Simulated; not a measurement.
## Ga2S2 monolayer in a perpendicular field

What dipole does a perpendicular field induce in the Ga2S2 monolayer, and does the gap follow? A positive field points along +c.

Method: plane-wave DFT, PBE-D3(BJ), built-in PAW (set soft_1); PAW set soft_1.

## Step 1: The starting structure

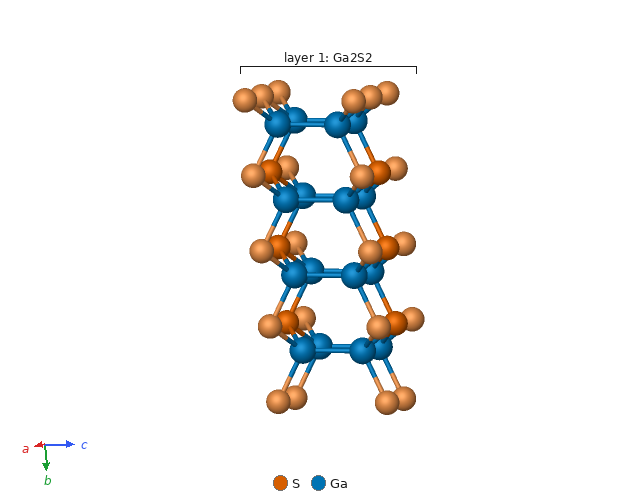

The starting structure, seen from the side, with the c axis across the page (sulfur orange, gallium blue). 1×3×1 cells are drawn. Some periodic images of atoms are drawn too.

The cell holds 4 atoms: 2 S and 2 Ga. Its edges and angles: a = 3.588 Å, b = 3.588 Å, c = 39.839 Å, α = 90.0°, β = 90.0°, γ = 120.0°. Vacuum lies along c.

## Step 2: Relaxation

The starting cell is a guess, so the in-plane lattice and the atoms are relaxed first, with the slab cut off from its images along the normal.

Input file input.yaml:

```yaml
crystal:
  lattice:
    - [3.588, 0.0, 0.0]
    - [-1.794, 3.1072991488, 0.0]
    - [0.0, 0.0, 39.83875161]
  atoms:
    - { symbol: S, position: [0.3333333333, 0.6666666667, 0.4442910303] }
    - { symbol: Ga, position: [0.0, 0.0, 0.4693765504] }
    - { symbol: Ga, position: [0.0, 0.0, 0.5306234496] }
    - { symbol: S, position: [0.3333333333, 0.6666666667, 0.5557089697] }
  periodic: [true, true, false]
kpoints:
  mp_grid: { grid: [12, 12, 1] }
hamiltonian:
  xc: pbe
  dispersion: d3bj
  pseudopotentials: { kind: paw, paw: { folder: soft_1 } }
scf:
  occupations: { method: fermi_dirac, width: 0.05 }
  convergence: { dr2_threshold: 1.0e-09 }
relax:
  f_tol: 0.004
  max_steps: 90
  cell: {}
output:
  write_potential: true
  write_density: true
  volumetric_format: npy
```

Launch:

```sh
dft run input.yaml --threads 2 --pin off --max-ram 3072MiB --backend cpu --events-out ev --progress --plain --runs-dir out
```

Numbers of over 12 decimals in the logs are rounded to 6 here.

The log of the run:

```text
Warning: relax.cell: scf.convergence.dr2_threshold = 1e-9 eV is looser than the 1.91867183581e-10 eV advised for a relaxation that steers and ends on the stress (1e-10 eV for each atom of the cell: 4, times the square of relax.cell.stress_2d_tol = 0.05 N/m over 14.4 Å (the atoms' height at the walk's start and 5 Å past either face), 3.463e-2 GPa, over a crystal's default 0.05). What an SCF threshold leaves in a stress goes as its square root, and in the free energy as the threshold itself, and one threshold admits the most on a small cell: [figures from the program's tests cut] Set scf.convergence.dr2_threshold to 1.91867183581e-10 eV or tighter. [rest of the remark cut]
Engine: dft, aarch64-unknown-linux-gnu
Pseudopotentials: kind: paw
Pseudopotential: S, paw, valence charge 6, recommended cutoff 420 eV (normal), soft_1/S.paw
Pseudopotential: Ga, paw, valence charge 13, recommended cutoff 420 eV (normal), soft_1/Ga.paw
Functional definition: PBE
  parameter kappa = 0.804
  parameter beta = 0.066725
  exchange = pbe_x(kappa = kappa, mu = beta*pi^2/3)
  correlation = pbe_c(beta = beta)
Crystal: 4 atoms, lattice volume = 444.162 Å³
Basis set: ecut = 420 eV, 8527 PW (Γ), exchange–correlation on 48×48×540 points (8 copies of the dense FFT grid, shifted against one another)
Bands: 23, of which v1, the nominal top of the filled ones, is band 19 counted from 1 (18 counted from 0)
Symmetry: 12 space group operations
Space group: P-6m2 (ITA 187), of the structure as read, at distance tolerance 7.6e-5 Å
k-points: 19 of 144 (time reversal used)
Non-local potential: S, projectors of the file, l = 0: 2, l = 1: 2, l = 2: 1
Non-local potential: Ga, projectors of the file, l = 0: 2, l = 1: 2, l = 2: 3, l = 3: 1
PAW form: soft (Blöchl's): semilocal exchange-correlation on the pseudo side does not see the compensation charge
PAW one-centre angular grid: S, 110 points (default); XC on 64 Gauss nodes
PAW one-centre angular grid: Ga, 590 points (default); XC on 64 Gauss nodes
Initial density: superposition of atomic densities (neutral atoms: chi_scale 0, normalization atom)
Initial wavefunctions: pseudopotential atomic-orbital guess
Functional: x = pbe(κ = 0.804, μ = 0.219515), c = pbe(β = 0.066725)
SCF iter   1: F=—  HF=-9374.007608 eV  |F-HF|=—  |Δ(HF+E_count)|=         —  Δρ=1.98e-2  dr2=1.88e0  ethr=3.10e-3  ⟨swp⟩=13.6  Hψ=3428  notcnv=0
preconditioner: auto → Resta (q_TF=auto, 1.811 Å⁻¹)  ε∞=1.6  [insulator: Δε(μ)=2.516 eV  Ē_g=13.961 eV  σ=0.050 eV  W_gap=1.00  n_scr=22 (ndim 8)  ℏωp=10.9 eV  f_vac=0.785  D(μ)=0.00/eV (n_scr^D=0)  ε∞_Penn≈1.6  vacuum switching on, ρ_ref=1.4e-2 e/Å³]
SCF iter   2: F=—  HF=-9373.584086 eV  |F-HF|=—  |Δ(HF+E_count)|=   4.24e-1  Δρ=1.01e-2  dr2=3.56e-1  ethr=3.10e-3  ⟨swp⟩=4.7  Hψ=1250  notcnv=0
SCF iter   3: F=—  HF=-9373.566781 eV  |F-HF|=—  |Δ(HF+E_count)|=   1.73e-2  Δρ=4.34e-3  dr2=1.07e-1  ethr=9.36e-4  ⟨swp⟩=4.3  Hψ=1067  notcnv=0
SCF iter   4: F=—  HF=-9373.553345 eV  |F-HF|=—  |Δ(HF+E_count)|=   1.34e-2  Δρ=1.38e-3  dr2=6.38e-3  ethr=2.81e-4  ⟨swp⟩=4.3  Hψ=1194  notcnv=0
SCF iter   5: F=—  HF=-9373.554306 eV  |F-HF|=—  |Δ(HF+E_count)|=   9.61e-4  Δρ=3.32e-4  dr2=2.93e-4  ethr=1.68e-5  ⟨swp⟩=2.9  Hψ=809  notcnv=0
SCF iter   6: F=—  HF=-9373.554216 eV  |F-HF|=—  |Δ(HF+E_count)|=   9.05e-5  Δρ=1.08e-4  dr2=3.30e-5  ethr=7.71e-7  ⟨swp⟩=2.9  Hψ=974  notcnv=0
SCF iter   7: F=—  HF=-9373.554290 eV  |F-HF|=—  |Δ(HF+E_count)|=   7.43e-5  Δρ=2.72e-5  dr2=3.45e-6  ethr=8.69e-8  ⟨swp⟩=3.4  Hψ=940  notcnv=0
SCF iter   8: F=—  HF=-9373.554303 eV  |F-HF|=—  |Δ(HF+E_count)|=   1.27e-5  Δρ=6.43e-6  dr2=1.58e-7  ethr=9.07e-9  ⟨swp⟩=3.1  Hψ=938  notcnv=0
SCF iter   9: F=—  HF=-9373.554303 eV  |F-HF|=—  |Δ(HF+E_count)|=   2.14e-7  Δρ=9.70e-7  dr2=4.97e-9  ethr=4.15e-10  ⟨swp⟩=3.4  Hψ=1058  notcnv=0
SCF iter  10: F=-9373.554303 eV  HF=-9373.554303 eV  |F-HF|=1.80e-10  |Δ(HF+E_count)|=   6.04e-9  Δρ=1.26e-7  dr2=7.21e-11  ethr=2.63e-12  ⟨swp⟩=12.2  Hψ=3977  notcnv=0
SCF 1 converged in 10 iterations: F = -9373.554303 eV  dr2 = 7.21e-11
  greatest PAW one-centre occupation: 0.994 electrons in one spin orbital (limit 2), on the Ga atom at site 1 (counted from 0), in its partial waves of l = 2
relax step   1: F+E_penalty+E_count = -9373.55430310 eV  Δ(F+E_penalty+E_count) = +0.000e0 eV  max|allowed force component| = 8.393e-1 eV/Å  Δτ_max = 0.0000 Å  P = +2.417 N/m  Ω = 444.162 Å³  fix = [c, alpha, beta]  reactions: c +0.000 N/m  (10 SCF iters, accepted)
Crystal: 4 atoms, lattice volume = 439.231 Å³
Basis set: ecut = 420 eV, 8467 PW (Γ), exchange–correlation on 48×48×540 points (8 copies of the dense FFT grid, shifted against one another)
Initial density: handed on by an earlier stage of this run
Initial wavefunctions: those handed on with the density
iter 1 solved again at ethr=1.14e-4 eV; its pass at ethr=3.10e-3 eV (dr2=4.32e-2 eV) is discarded
SCF iter   1: F=—  HF=-9373.640162 eV  |F-HF|=—  |Δ(HF+E_count)|=         —  Δρ=2.30e-3  dr2=3.93e-2  ethr=1.14e-4  ⟨swp⟩=2.2  Hψ=3555  notcnv=0
preconditioner: auto → Resta (q_TF=auto, 1.814 Å⁻¹)  ε∞=1.6  [insulator: Δε(μ)=2.588 eV  Ē_g=14.156 eV  σ=0.050 eV  W_gap=1.00  n_scr=22 (ndim 8)  ℏωp=10.9 eV  f_vac=0.786  D(μ)=0.00/eV (n_scr^D=0)  ε∞_Penn≈1.6  vacuum switching on, ρ_ref=1.5e-2 e/Å³]
SCF iter   2: F=—  HF=-9373.633521 eV  |F-HF|=—  |Δ(HF+E_count)|=   6.64e-3  Δρ=1.14e-3  dr2=1.16e-2  ethr=1.04e-4  ⟨swp⟩=4.5  Hψ=1063  notcnv=0
SCF iter   3: F=—  HF=-9373.631451 eV  |F-HF|=—  |Δ(HF+E_count)|=   2.07e-3  Δρ=6.82e-4  dr2=1.94e-3  ethr=3.05e-5  ⟨swp⟩=3.3  Hψ=777  notcnv=0
SCF iter   4: F=—  HF=-9373.631237 eV  |F-HF|=—  |Δ(HF+E_count)|=   2.14e-4  Δρ=2.54e-4  dr2=2.53e-4  ethr=5.10e-6  ⟨swp⟩=2.4  Hψ=761  notcnv=0
SCF iter   5: F=—  HF=-9373.631219 eV  |F-HF|=—  |Δ(HF+E_count)|=   1.74e-5  Δρ=5.69e-5  dr2=9.66e-6  ethr=6.66e-7  ⟨swp⟩=3.0  Hψ=931  notcnv=0
SCF iter   6: F=—  HF=-9373.631213 eV  |F-HF|=—  |Δ(HF+E_count)|=   5.70e-6  Δρ=1.20e-5  dr2=4.69e-7  ethr=2.54e-8  ⟨swp⟩=2.7  Hψ=1023  notcnv=0
SCF iter   7: F=—  HF=-9373.631224 eV  |F-HF|=—  |Δ(HF+E_count)|=   1.08e-5  Δρ=2.72e-6  dr2=2.93e-8  ethr=1.23e-9  ⟨swp⟩=2.5  Hψ=924  notcnv=0
SCF iter   8: F=—  HF=-9373.631224 eV  |F-HF|=—  |Δ(HF+E_count)|=   1.76e-8  Δρ=9.42e-7  dr2=3.09e-9  ethr=7.72e-11  ⟨swp⟩=3.0  Hψ=1018  notcnv=0
SCF iter   9: F=-9373.631224 eV  HF=-9373.631224 eV  |F-HF|=4.22e-10  |Δ(HF+E_count)|=   4.00e-9  Δρ=2.73e-7  dr2=3.22e-10  ethr=2.63e-12  ⟨swp⟩=11.8  Hψ=3876  notcnv=0
SCF 2 converged in 9 iterations: F = -9373.631224 eV  dr2 = 3.22e-10
[...]
SCF iter   2: F=—  HF=-9373.634692 eV  |F-HF|=—  |Δ(HF+E_count)|=   6.66e-5  Δρ=1.05e-4  dr2=3.82e-5  ethr=6.38e-7  ⟨swp⟩=2.1  Hψ=594  notcnv=0
SCF iter   3: F=—  HF=-9373.634685 eV  |F-HF|=—  |Δ(HF+E_count)|=   7.73e-6  Δρ=3.69e-5  dr2=2.18e-5  ethr=1.01e-7  ⟨swp⟩=2.5  Hψ=843  notcnv=0
SCF iter   4: F=—  HF=-9373.634679 eV  |F-HF|=—  |Δ(HF+E_count)|=   5.35e-6  Δρ=1.75e-5  dr2=1.87e-6  ethr=5.75e-8  ⟨swp⟩=2.9  Hψ=663  notcnv=0
SCF iter   5: F=—  HF=-9373.634693 eV  |F-HF|=—  |Δ(HF+E_count)|=   1.33e-5  Δρ=4.17e-6  dr2=5.81e-8  ethr=4.93e-9  ⟨swp⟩=3.3  Hψ=912  notcnv=0
SCF iter   6: F=—  HF=-9373.634693 eV  |F-HF|=—  |Δ(HF+E_count)|=   6.79e-8  Δρ=1.76e-6  dr2=9.19e-9  ethr=1.53e-10  ⟨swp⟩=3.2  Hψ=1037  notcnv=0
SCF iter   7: F=-9373.634693 eV  HF=-9373.634693 eV  |F-HF|=5.46e-10  |Δ(HF+E_count)|=   4.06e-9  Δρ=4.28e-7  dr2=4.93e-10  ethr=2.63e-12  ⟨swp⟩=10.4  Hψ=4218  notcnv=0
SCF 3 converged in 7 iterations: F = -9373.634693 eV  dr2 = 4.93e-10
relax step   3: F+E_penalty+E_count = -9373.63469261 eV  Δ(F+E_penalty+E_count) = -3.468e-3 eV  max|allowed force component| = 2.188e-2 eV/Å  Δτ_max = 0.0024 Å  P = +0.302 N/m  Ω = 442.891 Å³  energy of the carried Pulay correction = +4.657e-5 eV  fix = [c, alpha, beta]  reactions: c +0.000 N/m  (7 SCF iters, accepted)
[...]
relax step   4: F+E_penalty+E_count = -9373.63504223 eV  Δ(F+E_penalty+E_count) = -3.496e-4 eV  max|allowed force component| = 2.156e-2 eV/Å  Δτ_max = 0.0014 Å  P = -0.011 N/m  Ω = 445.157 Å³  energy of the carried Pulay correction = -3.636e-5 eV  fix = [c, alpha, beta]  reactions: c -0.000 N/m  (7 SCF iters, accepted)
[...]
relax step   5: F+E_penalty+E_count = -9373.63508023 eV  Δ(F+E_penalty+E_count) = -3.800e-5 eV  max|allowed force component| = 1.560e-3 eV/Å  Δτ_max = 0.0014 Å  P = +0.001 N/m  Ω = 445.014 Å³  energy of the carried Pulay correction = -3.114e-5 eV  fix = [c, alpha, beta]  reactions: c +0.000 N/m  (6 SCF iters, accepted)
Basis set: ecut = 420 eV, 8557 PW (Γ), exchange–correlation on 50×50×540 points (8 copies of the dense FFT grid, shifted against one another)
Initial wavefunctions: pseudopotential atomic-orbital guess (no wavefunctions were taken with the density)
iter 1 solved again at ethr=3.16e-6 eV; its pass at ethr=3.10e-3 eV (dr2=1.20e-3 eV) is discarded
SCF iter   1: F=—  HF=-9373.634092 eV  |F-HF|=—  |Δ(HF+E_count)|=         —  Δρ=3.76e-5  dr2=2.42e-7  ethr=3.16e-6  ⟨swp⟩=4.4  Hψ=5070  notcnv=0
eigensolver tolerance schedule: the retry pair's looser diagonalisation over-reported the residual by 4959.29 of it (diagonalisation noise at an unbounded share of the residual, at the tolerance the schedule requests for it); recorded, not acted on — ethr = c·dr2/N_el stays at c = 1.0e-1
SCF iter   2: F=—  HF=-9373.634731 eV  |F-HF|=—  |Δ(HF+E_count)|=   6.39e-4  Δρ=1.91e-5  dr2=1.88e-7  ethr=6.37e-10  ⟨swp⟩=5.2  Hψ=1658  notcnv=0
SCF iter   3: F=—  HF=-9373.634885 eV  |F-HF|=—  |Δ(HF+E_count)|=   1.54e-4  Δρ=1.30e-5  dr2=3.01e-8  ethr=4.94e-10  ⟨swp⟩=2.2  Hψ=569  notcnv=0
SCF iter   4: F=—  HF=-9373.635059 eV  |F-HF|=—  |Δ(HF+E_count)|=   1.74e-4  Δρ=4.29e-6  dr2=6.35e-9  ethr=7.92e-11  ⟨swp⟩=3.6  Hψ=919  notcnv=0
SCF iter   5: F=—  HF=-9373.635106 eV  |F-HF|=—  |Δ(HF+E_count)|=   4.69e-5  Δρ=5.15e-7  dr2=2.73e-9  ethr=1.67e-11  ⟨swp⟩=3.6  Hψ=771  notcnv=0
SCF iter   6: F=-9373.635106 eV  HF=-9373.635106 eV  |F-HF|=2.30e-8  |Δ(HF+E_count)|=   1.94e-7  Δρ=1.90e-7  dr2=2.60e-10  ethr=2.63e-12  ⟨swp⟩=13.3  Hψ=4101  notcnv=0
SCF 6 converged in 6 iterations: F = -9373.635106 eV  dr2 = 2.60e-10
  greatest PAW one-centre occupation: 0.995 electrons in one spin orbital (limit 2), on the Ga atom at site 2 (counted from 0), in its partial waves of l = 2
relax step   6: F+E_penalty+E_count = -9373.63510609 eV  Δ(F+E_penalty+E_count) = -2.586e-5 eV  max|allowed force component| = 1.565e-3 eV/Å  Δτ_max = 0.0000 Å  P = +0.001 N/m  Ω = 445.014 Å³  fix = [c, alpha, beta]  reactions: c +0.000 N/m  stress off target by 1.03e-3 N/m on what of the cell is left free  SCF on the basis re-selected at this cell (its energy is not comparable with the rows above)  (6 SCF iters)
basis re-selected at this cell: Δ(F+E_penalty+E_count) = -2.586e-5 eV, ΔP = -0.000 N/m vs the last step (what re-selecting the basis moved, of the pressure what is left beyond the Pulay correction that the steps carried, after the strain that the cell walked since its last selection, with what the two solves' SCF thresholds leave and, on support functions, any second-order correction that the steps lacked; it is no measure of the basis error at this ecutwfc). The dense FFT grid was sized anew with the basis: this SCF ran on 25×25×270 points, the steps before it on 24×24×270, so part of this shift can come from that change (see relax.cell in the input reference). [rest of the remark cut]
WARN: The input density's exchange-correlation potential varies sharply where the density is thin. Do not read a vacuum level from v_tot or v_xc, or from such a field of the output density. On a cell that repeats whose density bears no net charge and no dipole along the vacuum's axis use v_es (v_loc + v_h of the components); under efield.dipole_correction with no amplitude use v_es + v_field, which holds any external [...]
SCF converged after 6 iterations
Free energy (F): -9373.635106 eV
Harris-Foulkes:  -9373.635106 eV  (|F-HF|=2.30e-8)
Internal energy: -9373.635106 eV  (E = F + TS)
E sigma→0 (E₀):  -9373.635106 eV
Fermi energy:    -4.964911 eV
--- Per-component energies (eV) ---
  E_band       = -608.896872
  E_kinetic    = 433.598213
  E_local      = -96697.655303  (includes V_loc(G=0)·N_el)
  E_nonlocal   = -116.762217
  E_hartree    = 48440.807996
  E_xc         = -303.636323
  E_vxc        = -276.186894  (∫ρ·V_xc dr)
  E_paw        = -5200.211226  (= ΣΔE_a)
  E_vpaw       = -833.509141  (= ΣTr[D̂ρ^β])
  E_aug_tail   = -0.000430  (compensation charges beyond the density's cutoff)
  E_ewald      = 44071.063655
  E_disp       = -0.839471  (pairwise vdW)
  E_smearing   = -0.000000  (= −TS)
  E_closure    = 0.000000  (closes the sum)
  Σ components = -9373.635106   (vs F -9373.635106, Δ=0.00e0)
--- Forces (eV/Å), atoms counted from 1 ---
  atom   1  S     -0.00000000     0.00000000    -0.00018474
  atom   2  Ga     0.00000000     0.00000000     0.00156450
  atom   3  Ga     0.00000000     0.00000000    -0.00156450
  atom   4  S     -0.00000000     0.00000000     0.00018474
  max |Σ_I F_I| component: 1.39e-16 eV/Å
--- 2D stress c σ (N/m, compression-positive) ---
        0.001033      -0.000000       0.000000
       -0.000000       0.001033       0.000000
        0.000000       0.000000       0.000000
  P = ½ c Tr σ = 0.0010 N/m
--- Band table (eV; the first three rows and the last of 19) ---
  k-point 0: bands = [... 15 lower, -7.0801, -6.9835, -6.9835, -6.3758, -3.6604, -2.5908, -0.8706, -0.8706]
  k-point 1: bands = [... 15 lower, -7.4644, -7.1924, -7.0830, -6.3074, -3.2625, -2.2103, -1.2102, -0.7365]
  k-point 2: bands = [... 15 lower, -8.2790, -7.4731, -7.3342, -6.2713, -2.7154, -2.3524, -0.9700, -0.4828]
  k-point 18: bands = [... 15 lower, -9.9897, -8.4467, -7.8184, -7.6171, -3.5196, -2.3736, -1.2703, -0.4679]
--- Relaxed structure (5 steps of the walk, 5 accepted, 1 SCFs on fresh bases) ---
  F+E_penalty+E_count = -9373.63510609 eV   max|allowed force component| = 1.565e-3 eV/Å   (the final SCF, on the basis selected at the relaxed cell)
  cell:  # Å, volume = 445.0138 Å³
    - [3.591439, 1.9092444491689394e-19, 0]
    - [-1.795720, 3.110278, 0]
    - [0, 0, 39.83875161]
  atoms:
    - { symbol: S, position: [0.333333, 0.666667, 0.441811] }
    - { symbol: Ga, position: [0, -3.700743415524894e-17, 0.469244] }
    - { symbol: Ga, position: [0, -3.700743415524894e-17, 0.530756] }
    - { symbol: S, position: [0.333333, 0.666667, 0.558189] }
```

Run time: 62 s. Hardware: 2 threads of Arm Neoverse V1, shared host; peak memory 0.62 GiB; 2 min of CPU time.

Step by step:

```csv
step,energy less that of the first step (eV),largest force component (eV/Å),volume (Å³)
1,0.0000,0.8393,444.16
2,-0.0769,0.1187,439.23
3,-0.0804,0.0219,442.89
4,-0.0807,0.0216,445.16
5,-0.0808,0.0016,445.01
6*,-0.0808,0.0016,445.01
```

Relaxation steps marked * repeat the geometry before them on a plane-wave basis chosen anew for their cell, so energy and pressure can jump there.

Forces are held to the 12 operations that the run works with; a distortion that breaks them can't arise in this run.

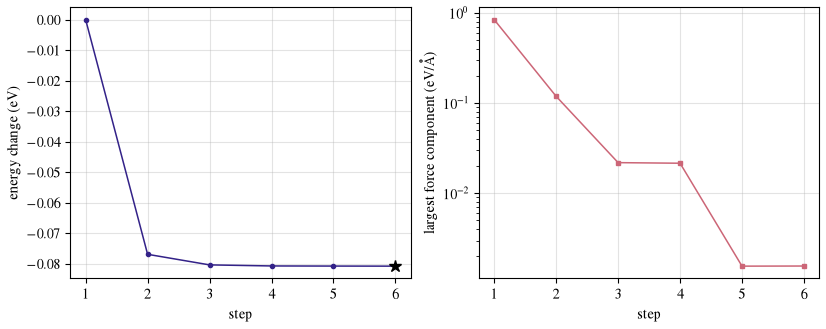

Energy and largest force along the relaxation. Stars mark steps on a basis chosen anew.

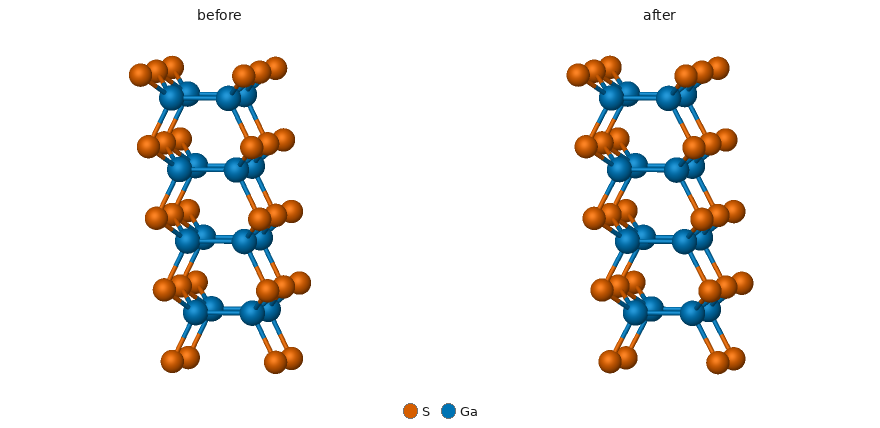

The structure before and after the relaxation, drawn at the same scale.

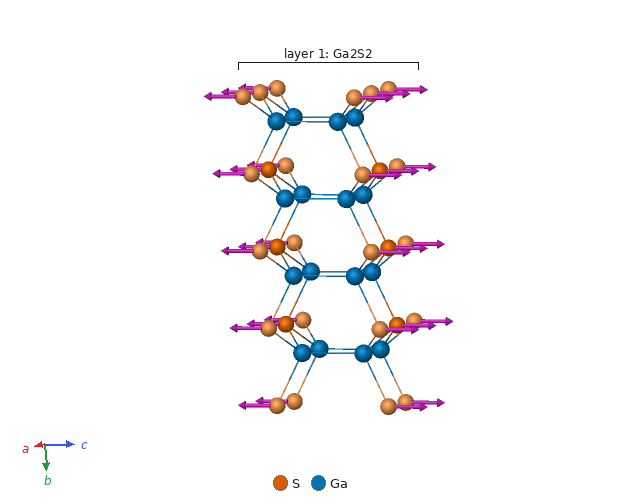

Displacements in the relaxation, exaggerated, measured against the changing cell; the longest in the cell stands for 0.10 Å. 1×3×1 cells are drawn. Some periodic images of atoms are drawn too.

```csv
cell as run,before,after,change
a (Å),3.588,3.591,+0.1 %
b (Å),3.588,3.591,+0.1 %
```

The atoms that moved most (Å, along periodic axes as changes of fractional coordinates times the final cell, across vacuum about the mean position):

```csv
atom,dx,dy,dz,length
S1,0.000,0.000,-0.099,0.099
S4,0.000,0.000,0.099,0.099
Ga2,0.000,0.000,-0.005,0.005
Ga3,0.000,0.000,0.005,0.005
```

The relaxed structure:

```xyz
4
Lattice="3.5914 0.0000 0.0000 -1.7957 3.1103 0.0000 0.0000 0.0000 39.8388" Properties=species:S:1:pos:R:3
S     0.0000    2.0735   17.6012
Ga    0.0000    0.0000   18.6941
Ga    0.0000    0.0000   21.1447
S     0.0000    2.0735   22.2375
```

This step gave:

* gap on the k-mesh: 2.542 eV

The lattice constant a goes from 3.588 to 3.591 Å.

(Part 1 of 2 ends here.)

[Logs are printed without paths, hosts, clocks, repeated set-up lines and the standing remarks that a program may print on its own settings, such as how far it seeks lower states.]

[Hosts, paths, dates, database ids (printed as entryN), source tags and the programs' standing remarks are cut or masked in the printed files.]

[Maps of the electrostatic potential energy from the program leave out the sawtooth potential of an applied field or a dipole correction, so their vacuum need not be flat; planar profiles and work functions include it.]
